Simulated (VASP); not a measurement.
# Pd: a series in biaxial strain in the (111) plane

How do stress and energy of Pd follow biaxial strain in the (111) plane?

Calculated with VASP 6.6.1; PBEsol; plane waves and PAW (Pd), in the first sound run; inputs show where later runs differ.

## (1) Starting point

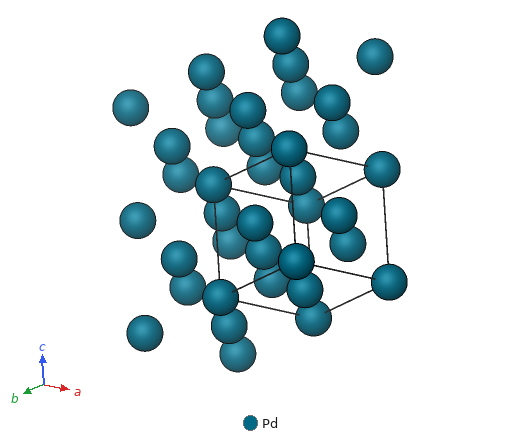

The cell as given, from a free direction (palladium blue). 1×2×2 cells are drawn. This picture shows the conventional cell, with its axes. Some periodic images of atoms are drawn too.

Structure file:

```cif
data_structure
_symmetry_space_group_name_H-M 'Fm-3m'
_symmetry_Int_Tables_number 225
_cell_length_a 3.8900
_cell_length_b 3.8900
_cell_length_c 3.8900
_cell_angle_alpha 90.000
_cell_angle_beta 90.000
_cell_angle_gamma 90.000
_cell_volume 58.86
loop_
_atom_site_label
_atom_site_type_symbol
_atom_site_symmetry_multiplicity
_atom_site_Wyckoff_symbol
_atom_site_fract_x
_atom_site_fract_y
_atom_site_fract_z
_atom_site_occupancy
Pd1 Pd 4 a 0.00000 0.00000 0.00000 1
```

## (2) Relax the crystal, PBEsol

The series starts from the cell that this level prefers, so that zero strain is near zero stress.

This step took 2 runs in a row; the last is shown.

Level: PBEsol; plane waves and PAW (Pd).

The input, INCAR:

```
SYSTEM = Pd
PREC = Accurate
ENCUT = 450
EDIFF = 1E-07
NELM = 120
ISMEAR = 1
SIGMA = 0.15
LREAL = .FALSE.
ALGO = Normal
GGA = PS
NBANDS = 11
LASPH = .TRUE.
LORBIT = 11
LWAVE = .FALSE.
LCHARG = .FALSE.
KPAR = 8
IBRION = 2
NSW = 40
ISIF = 3
EDIFFG = -0.005
POTIM = 0.4
```

The input, POSCAR:

```
Pd
1.0
    0.0000000000      1.9363964734      1.9363964734
    1.9363964734      0.0000000000      1.9363964734
    1.9363964734      1.9363964734      0.0000000000
Pd
1
Direct
    0.0000000000      0.0000000000      0.0000000000
```

The input, KPOINTS:

```
Automatic mesh
0
Gamma
26 26 26
0 0 0
```

The projector-augmented-wave data sets are Pd (PBE family, release 64).

Started as:

```sh
mpirun -np 8 vasp_std
```

The program printed:

```text
[banner, memory and clock lines left out]
running    8 mpi-ranks, on    1 nodes
[...]
|                                                                             |
|           W    W    AA    RRRRR   N    N  II  N    N   GGGG   !!!           |
|           W    W   A  A   R    R  NN   N  II  NN   N  G    G  !!!           |
|           W    W  A    A  R    R  N N  N  II  N N  N  G       !!!           |
|           W WW W  AAAAAA  RRRRR   N  N N  II  N  N N  G  GGG   !            |
|           WW  WW  A    A  R   R   N   NN  II  N   NN  G    G                |
|           W    W  A    A  R    R  N    N  II  N    N   GGGG   !!!           |
|                                                                             |
|     For optimal performance we recommend to set                             |
|       NCORE = 2 up to number-of-cores-per-socket                            |
|     NCORE specifies how many cores store one orbital (NPAR=cpu/NCORE).      |
|     This setting can greatly improve the performance of VASP for DFT.       |
[...]
|     You enforced a specific xc type in the INCAR file but a different       |
|     [... a line on the potential file left out ...]
|     I HOPE YOU KNOW WHAT YOU ARE DOING!                                     |
|                                                                             |

 LDA part: xc-table for (Slater+PW92), standard interpolation
 POSCAR, INCAR and KPOINTS ok, starting setup
[...]
entering main loop
       N       E                     dE             d eps       ncg     rms          rms(c)
DAV:   1     0.375215040720E+02    0.37522E+02   -0.47082E+03 11346   0.755E+02
DAV:   2    -0.583678753510E+01   -0.43358E+02   -0.41861E+02 12746   0.171E+02
DAV:   3    -0.634908016718E+01   -0.51229E+00   -0.51019E+00 13494   0.198E+01
DAV:   4    -0.635134682331E+01   -0.22667E-02   -0.22664E-02 13554   0.140E+00
[...]
DAV:  10    -0.596112922570E+01   -0.53833E-05   -0.41049E-06 14004   0.182E-02    0.118E-02
DAV:  11    -0.596112857221E+01    0.65349E-06   -0.92352E-08 14036   0.303E-03    0.923E-04
DAV:  12    -0.596112860970E+01   -0.37485E-07   -0.25895E-09  9392   0.317E-04
   1 F= -.59611286E+01 E0= -.59604864E+01  d E =-.596113E+01
[...]
reached required accuracy - stopping structural energy minimisation
```

Run time: 8.6 s. Hardware: 8 MPI ranks of Intel Xeon 6975P-C (Granite Rapids), shared host; peak memory 1.4 GiB; 60 s of CPU time.

Lines that name or quote the potential files are left out of all logs, and their timing lines are given in words.

Parts of OUTCAR (step 2):

```text
  Total       -0.0004989     -0.0004989     -0.0004989      0.0000000      0.0000000     -0.0000000
  in kB       -0.0550434     -0.0550434     -0.0550434      0.0000000      0.0000000     -0.0000000
  external PRESSURE =      -0.0550434 kB  Pullay stress =       0.0000000 kB

 POSITION                                       TOTAL-FORCE (eV/Angst)
 -----------------------------------------------------------------------------------
      0.00000      0.00000      0.00000         0.000000      0.000000     -0.000000
 -----------------------------------------------------------------------------------
    total drift:                                0.000000     -0.000000      0.000000

  FREE ENERGIE OF THE ION-ELECTRON SYSTEM (eV)
  ---------------------------------------------------
  free  energy   TOTEN  =        -5.9611286097 eV

  energy  without entropy=       -5.9592018482  energy(sigma->0) =       -5.96048636

 reached required accuracy - stopping structural energy minimisation

[... 3 further parts left out ...]
[key lines of the parts left out:]
E-fermi :   9.8766
```

This run gave:

* energy(sigma→0) of the program: -5.9605 eV
* stress, compression positive: -0.01 along [111], -0.01 across it (mean), GPa
* volume: 14.522 Å³
* ionic steps: 1

## (3) Strain along the normal, PBEsol

One member in full: the plane is strained by -0.5 %, and the strain along the normal is moved by secant steps until the normal stress is under 0.012 GPa or five steps are spent; the atoms relax at each step.

This step took 3 runs, each at a new trial strain with the atoms of the one before; the last is shown.

Level: PBEsol; plane waves and PAW (Pd).

Edit INCAR of step 2 so:

```diff
@@ -15,7 +15,7 @@
 LCHARG = .FALSE.
-KPAR = 8
-IBRION = 2
-NSW = 40
-ISIF = 3
-EDIFFG = -0.005
-POTIM = 0.4
+KPAR = 2
+IBRION = 1
+NSW = 25
+ISIF = 2
+EDIFFG = -0.004
+POTIM = 0.3
```

The input, POSCAR:

```
Pd
1.0
    0.0131029140      1.9398174050      1.9398174050
    1.9398174050      0.0131029140      1.9398174050
    1.9398174050      1.9398174050      0.0131029140
Pd
1
Direct
    0.0000000000      0.0000000000      0.0000000000
```

KPOINTS is that of step 2.

Started as:

```sh
mpirun -np 2 vasp_std
```

The program printed:

```text
[banner, memory and clock lines left out]
running    2 mpi-ranks, on    1 nodes
[...]
[... a notice as in an earlier step ...]

 LDA part: xc-table for (Slater+PW92), standard interpolation
 POSCAR, INCAR and KPOINTS ok, starting setup
[...]
entering main loop
       N       E                     dE             d eps       ncg     rms          rms(c)
DAV:   1     0.371945333808E+02    0.37195E+02   -0.46860E+03 36811   0.752E+02
DAV:   2    -0.585071582237E+01   -0.43045E+02   -0.41588E+02 41060   0.171E+02
DAV:   3    -0.634932842155E+01   -0.49861E+00   -0.49676E+00 43763   0.195E+01
DAV:   4    -0.635151421954E+01   -0.21858E-02   -0.21855E-02 44074   0.136E+00
[...]
DAV:  10    -0.596042469774E+01   -0.49074E-05   -0.61199E-06 45293   0.229E-02    0.133E-02
DAV:  11    -0.596042380579E+01    0.89195E-06   -0.18564E-07 45862   0.419E-03    0.170E-03
DAV:  12    -0.596042384900E+01   -0.43210E-07   -0.39481E-09 30871   0.528E-04
   1 F= -.59604238E+01 E0= -.59598160E+01  d E =-.596042E+01
 BRION: g(F)=  0.229E-62 g(S)=  0.000E+00
 reached required accuracy - stopping structural energy minimisation
```

It took 59 s on 2 MPI ranks; peak memory 0.62 GiB.

Parts of OUTCAR (step 3):

```text
  Total        0.0930446      0.0930446      0.0930446     -0.0465618     -0.0465618     -0.0465618
  in kB       10.3160118     10.3160118     10.3160118     -5.1623858     -5.1623858     -5.1623858
  external PRESSURE =      10.3160118 kB  Pullay stress =       0.0000000 kB

 POSITION                                       TOTAL-FORCE (eV/Angst)
 -----------------------------------------------------------------------------------
      0.00000      0.00000      0.00000         0.000000     -0.000000     -0.000000
 -----------------------------------------------------------------------------------
    total drift:                                0.000000      0.000000     -0.000000

  FREE ENERGIE OF THE ION-ELECTRON SYSTEM (eV)
  ---------------------------------------------------
  free  energy   TOTEN  =        -5.9604238490 eV

  energy  without entropy=       -5.9586003809  energy(sigma->0) =       -5.95981603

[... 1 part as in an earlier step ...]

[... 3 further parts left out ...]
[key lines of the parts left out:]
E-fermi :   9.9616
```

This run gave:

- energy(sigma→0) of the program: -5.9598 eV
- stress, compression positive: 0.00 along [111], 1.55 across it (mean), GPa
- ionic steps: 1

## (4) The table

The other members went through these steps as far as the tables show, with the same cutoff and, step by step, the same mesh; 26 runs are not shown. The session took 0.99 core hours (wall time by ranks) on a shared machine.

| in-plane strain (%) | strain along the normal (%) | in-plane stress, tension positive (GPa) | energy above the unstrained row (meV/atom) |
| --- | --- | --- | --- |
| -2.000 | 2.060 | -7.049 | 11.788 |
| -1.500 | 1.550 | -5.052 | 6.413 |
| -1.000 | 1.033 | -3.227 | 2.755 |
| -0.500 | 0.515 | -1.548 | 0.670 |
| 0 | 0.000 | 0.006 | 0.000 |
| 0.500 | -0.509 | 1.452 | 0.646 |
| 1.000 | -1.005 | ? | ? |
| 1.500 | -1.488 | 4.122 | 5.610 |
| 2.000 | -1.957 | 5.348 | 9.825 |

## (5) A fit to the known rows

A least-squares parabola through the 8 rows shown, with e the strain in %: stress = − 0.2158 e² + 3.077 e + 0.01865 (GPa), r.m.s. residual 0.038 GPa.

At e = 1 this predicts 2.880 GPa.

## (6) The withheld row

The calculation gives 2.825 GPa, so the prediction is 0.055 GPa too high, within twice the residual of the fit.

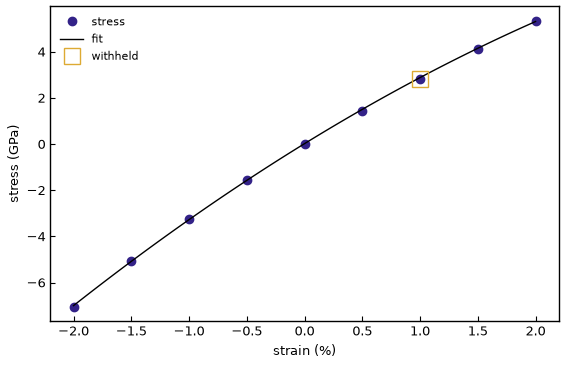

The rows, the fit and the withheld row.

Slopes at zero strain, from cubics through all rows: strain ratio -1.024, stress over strain 300 GPa.

## (7) What came out

| Item | Value |
| --- | --- |
| error of the predicted stress | 0.055 GPa |
| ratio of normal to in-plane strain | -1.024 |
| biaxial modulus | 300 GPa |

**Reading.** As a check, the curvature of the energy gives 290 GPa for the same modulus (energy per volume = M × strain²), 3 % from the slope of the stress. These are static values: temperature and zero-point motion are left out. In a metal the slopes also depend on mesh and smearing, which were held through the series.

[Lines on the potential files, build, host, timing and source positions are cut from VASP's logs without a mark.]

[Logs are printed without paths, hosts, clocks, repeated set-up lines and the standing remarks that a program may print on its own settings, such as how far it seeks lower states.]

[Hosts, paths, dates, database ids (printed as entryN), source tags and the programs' standing remarks are cut or masked in the printed files.]

[In band tables of VASP the shares of atoms and orbitals are scaled to a sum of 1 inside the atoms' spheres.]
